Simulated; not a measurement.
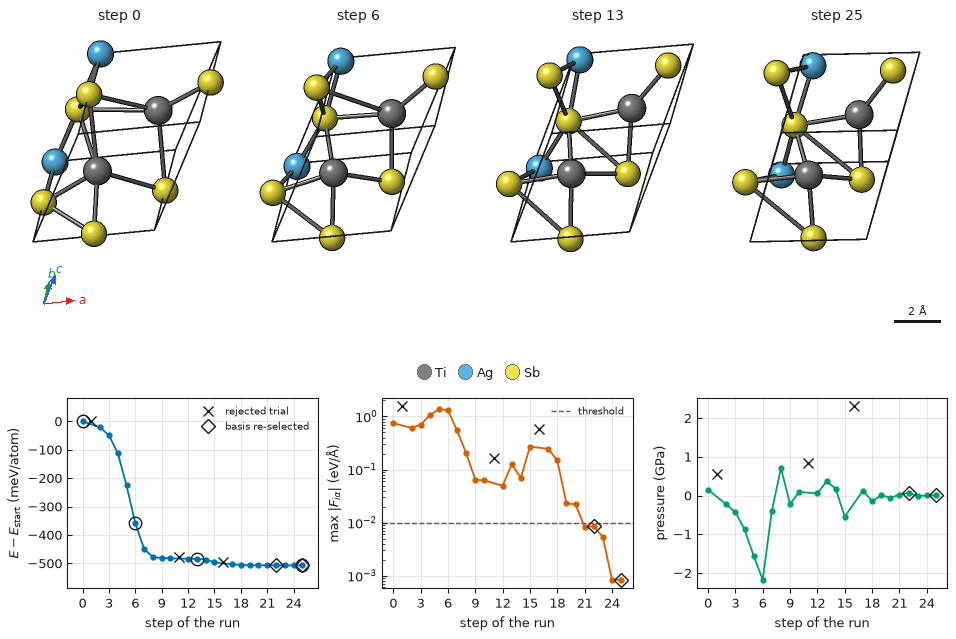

Frames of a relaxation of a crystal of Ti2AgSb3 (built on the Li2GaCu3-166 type type), marked on the history of the run. The picture is a ball-and-stick view of the cell of the calculation, seen from a free direction.

Case: shaken.

Method: DFT, PBEsol, plane waves, PAW. Settings: plane-wave cutoff 420 eV; k-point mesh 4 × 4 × 4; occupations fermi dirac; smearing width 0.05 eV; no spin polarisation; cell and atoms relaxed; force threshold 0.01 eV/Å; at most 120 steps.

What happens along the run?

Answer. The atom that moves furthest relative to the cell is a Sb atom (1.33 Å along [−1 0 1]). Largest moves by element: Sb 1.33 Å, Ag 0.69 Å, Ti 0.23 Å. Cell: a 5.473 → 5.320 Å (−2.8 %), b 5.451 → 5.226 Å (−4.1 %), c 5.510 → 5.320 Å (−3.5 %), α 68.8° → 67.1°, β 68.2° → 79.8°, γ 68.4° → 67.1°. Volume −8.5 %. Some distances before and after: Sb–Sb 5.229 → 3.555 Å, Sb–Ti 3.513 → 4.951 Å, Sb–Sb 5.244 → 3.806 Å, Sb–Ti 3.740 → 4.951 Å. Bond angles that change, for instance: Sb–Ag–Sb 177.9° → 104.5°, Sb–Ag–Sb 111.3° → 70.2°, Sb–Ag–Sb 108.1° → 70.2°. The space group (tolerance 0.01 Å) goes from P1 (No. 1) to C2 (No. 5). Over 20 accepted moves (25 points after the start) the energy falls by 507 meV per atom. Largest force component: 0.75 eV/Å at the start, 0.00084 eV/Å at the end. The pressure goes from 0.16 to 0.01 GPa. The line search rejected the trial steps at points 1, 11, 16 of the run, counted from 0. The SCF was repeated twice at an unchanged geometry on a basis and grid sized afresh for the cell, which shifted the energy by 0.2 meV per atom at most. The run took 4.1 min on 2 threads of Arm Neoverse V2, with other jobs on the host, peak memory 0.56 GiB. Energy changes below include the shifts from bases selected anew. From step 0 to 6: a Sb atom moves most (0.73 Å), volume −5.7 %, energy −359 meV per atom. From step 6 to 13: a Sb atom moves most (0.43 Å), volume −4.9 %, energy −125 meV per atom. From step 13 to 25: a Sb atom moves most (0.32 Å), volume +1.9 %, energy −22.8 meV per atom.
